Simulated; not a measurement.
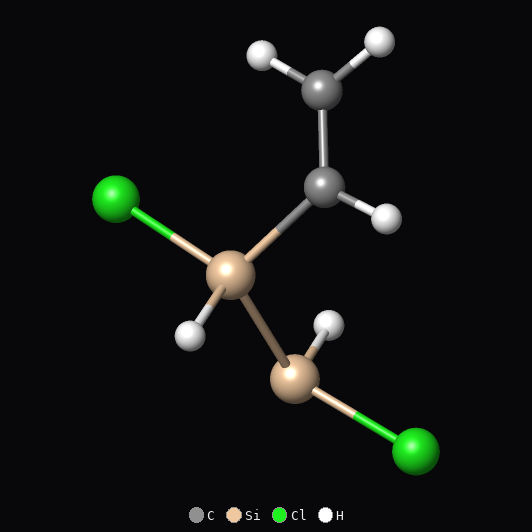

Charge 0, doublet. Sticks follow a distance rule. Harmonic vibrations computed with UKS PBE0-D4/def2-TZVP at a stationary point of the same level.

> Minimum or transition state?

A minimum: no imaginary frequency, and the lowest mode lies at 32 cm⁻¹.

> List the wavenumbers.

27 modes: 32, 59, 78, 144, 157, 172, 366, 418, 454, 530, 547, 560, 673, 698, 769, 808, 1006, 1011, 1032, 1284, 1437, 1663, 2188, 2227, 3135, 3146, 3226 cm⁻¹.

Cost: the PBE0-D4/def2-TZVP vibrational analysis behind this needed 83 s of wall time on one NVIDIA H100 GPU, with 3 threads (processor not recorded). Shared GPU; development build.
